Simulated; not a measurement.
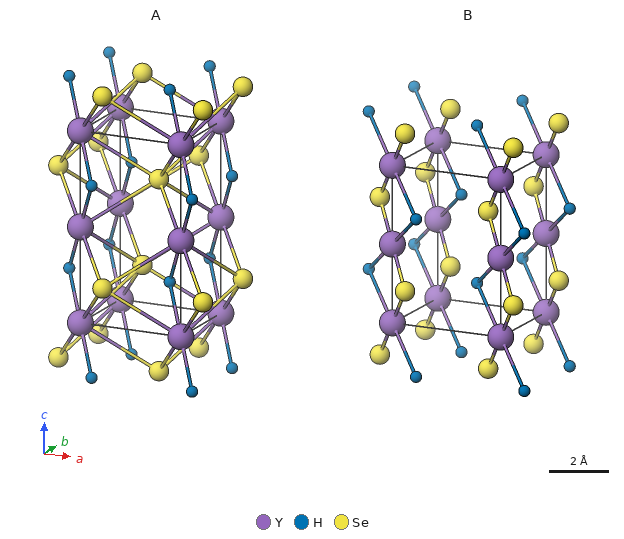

Two geometries of a crystal of YHSe (built on the RbAuS type) (coarse preliminary run), drawn at one scale. One is the start of a relaxation, the other its converged end. The picture is a ball-and-stick view of the cell of the calculation, seen slightly off an axis.

Method: DFT PBE, scalar-relativistic, plane waves, PAW. (plane-wave cutoff 420 eV; k-point mesh 4 × 4 × 4; occupations gaussian; smearing width 0.1 eV; no spin polarisation; cell and atoms relaxed; force threshold 0.04 eV/Å; at most 70 steps)

### Which one is relaxed?

Structure A is the relaxed one. Case: RbAuS type (Cmcm, No. 63). The energy falls by 4649 meV per atom in 13 accepted moves (15 points after the start). Largest force component: 29 eV/Å at the start, 0.002 eV/Å at the end. The pressure goes from 85.00 to 0.02 GPa. At 2 points the geometry stayed and the basis and grid were re-selected for the new cell (energy shift of 2.9 meV per atom at most each time). The largest moves relative to the cell, 1.25 Å, are those of H atoms. By element the largest moves are H 1.25 Å, Se 1.08 Å. Y stays in place. Cell: a = b 4.409 → 4.158 Å (−5.7 %), c 5.546 → 6.759 Å (+21.9 %), γ 101.5° → 104.3°. Volume +7.2 %. Near-neighbour distances that change, for instance: Se–Y 1.946 → 2.928 Å, H–Y 2.913 → 2.080 Å, Y–Y 2.773 → 3.380 Å, Se–Y 3.729 → 3.187 Å. Among the angles between lasting bonds that change: Y–Se–Y 90.9° → 70.5°. The space group stays Cmcm (No. 63).

The PBE cell relaxation behind this (6 atoms in its input) took 70 s of wall time on one thread of Arm Neoverse V2, with a peak memory of 0.4 GiB. The command was `dft run input.yaml --threads 1 --pin off --max-ram 2560MiB --backend cpu --events-out ev --progress --plain --runs-dir out`. The host was shared with other jobs. The program was a development build.
